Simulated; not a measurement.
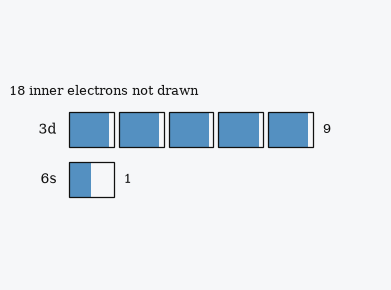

**Figure 1.** The outer shells as the input fills them: a box for each of the 2l + 1 orbitals, shaded by the share of the shell that is filled, with the electron count at the right.

**Atomic calculation, with input and output: Ni**

- system: Ni, configuration [Ar] 3d9 6s1.
- method: scalar-relativistic Kohn-Sham, r2SCAN, spin-polarised, spherical densities, finite nucleus (a radial solver)

**Outcome**

- outcome: not converged
- total energy: −1520.5909 hartree
- kinetic energy: 1541.7252 hartree
- electron–nucleus energy: −3648.4292 hartree
- Hartree energy: 649.705350 hartree
- exchange–correlation energy: −63.592246 hartree
- SCF iterations: 154
- hardware: 1 CPU thread, shared host
- wall time: 2.7 s

**Diagnosis**

The run did not meet its convergence test in 154 iterations, so its last values are not results. This is an excited configuration.

**Input file**
```
Z 28
configuration [Ar] 3d9 6s1
relativity scalar-relativistic
functional r2scan,r2scan
spin polarised
nucleus finite rms 3.7757 fm
c 137.035999084
```

Energies in input and log are in hartree, lengths in bohr (the nuclear radius in fm).

**The program's output**
```
1s      1   1.0000        -302.80523607
2s      1   1.0000         -36.47125096
2p      1   3.0000         -31.31725296
3s      1   1.0000          -4.28021228
3p      1   3.0000          -2.77398786
3d      1   5.0000          -0.42062392
6s      1   1.0000          -0.02959767
1s      2   1.0000        -302.80535613
2s      2   1.0000         -36.44611969
2p      2   3.0000         -31.29821188
3s      2   1.0000          -4.22850673
3p      2   3.0000          -2.72280402
3d      2   4.0000          -0.37520884
6s      2   0.0000          -0.05609811
Etot -1520.59090411022
Ekin 1541.7251994118476
Encl -3648.429207084147
Eh 649.7053497446516
Exc -63.59224618257191
err 0.017724906036329594
it 154
```
